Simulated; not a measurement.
The system is Pt(111).

The structure is that after relaxation.

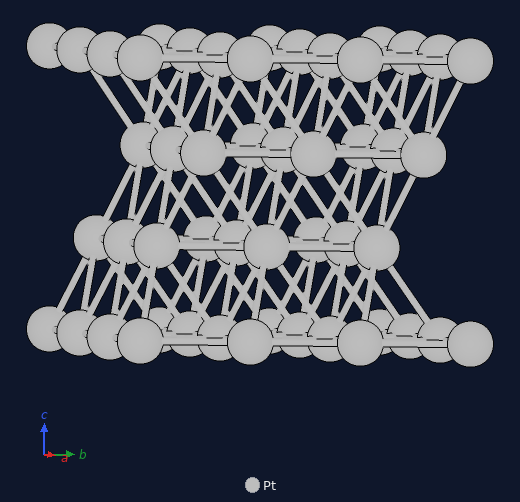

The structure (platinum light grey). 3×3×1 cells are drawn. Some periodic images of atoms are drawn too.

The cell holds 4 atoms: 4 Pt. Cell: a = 2.772 Å, b = 2.772 Å, c = 24.790 Å, α = 90.0°, β = 90.0°, γ = 60.0°. Vacuum lies along c.

```xyz
4
Lattice="2.7719 0.0000 0.0000 1.3859 2.4005 0.0000 0.0000 0.0000 24.7896" Properties=species:S:1:pos:R:3
Pt    0.0000    0.0000    9.0000
Pt    1.3859    0.8002   11.2632
Pt    2.7719    1.6003   13.5700
Pt    0.0000    0.0000   15.9055
```

Computed with an electronic-structure code: plane-wave DFT, PBE, built-in PAW. Settings: cutoff 420 eV, 12×12×1 k-mesh, smearing width 0.1 eV, metal Pt, face 111, adsorbate Br, site fcc, 4 layers, coverage 0. Values taken over the cell's volume include its vacuum.

Running mean over 2.263 Å of the planar mean; the ramp of the sawtooth is left out.

Question: Give the electron's electrostatic potential energy less the Fermi level against z at this level of theory.

In the vacuum the potential turns flat, and its height over the Fermi level, 5.70 eV, is the work function of the face beside that plateau.

Table of electron's electrostatic potential energy less the Fermi level by z:

| z (Å) | electron's electrostatic potential energy less the Fermi level (eV) |
| --- | --- |
| 4 | 5.67 |
| 5 | 5.67 |
| 6 | 5.61 |
| 7 | 4.60 |
| 8 | -4.97 |
| 9 | -11.6 |
| 10 | -12.1 |
| 11 | -12.2 |
| 12 | -11.8 |
| 13 | -11.9 |
| 14 | -11.8 |
| 15 | -11.2 |
| 16 | -11.3 |
| 17 | -3.69 |
| 18 | 4.90 |
| 19 | 5.66 |
| 20 | 5.70 |
| 21 | 5.70 |

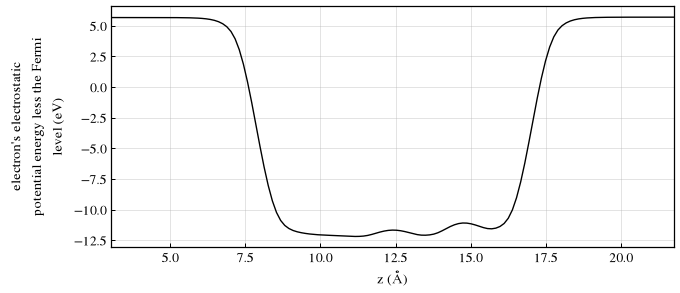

Electron's electrostatic potential energy less the Fermi level, plotted against z.

Wall times in the study that this comes from, which may hold more runs than are used here (PBE, cutoff 420 eV), all on 4 threads of Arm Neoverse V2, shared host:

| run | formula | atoms | k-mesh | wall time |
| --- | --- | --- | --- | --- |
| relaxation of atoms | Pt | 4 | 12×12×1 | 16 s |
| relaxation of atoms and DOS | Pt16Br | 17 | 6×6×1 | 1.8 min |
| relaxation of atoms | Pt4Br | 5 | 12×12×1 | 52 s |

[Logs are printed without paths, hosts, clocks, repeated set-up lines and the standing remarks that a program may print on its own settings, such as how far it seeks lower states.]

[Hosts, paths, dates, database ids (printed as entryN), source tags and the programs' standing remarks are cut or masked in the printed files.]

[Maps of the electrostatic potential energy from the program leave out the sawtooth potential of an applied field or a dipole correction, so their vacuum need not be flat; planar profiles and work functions include it.]
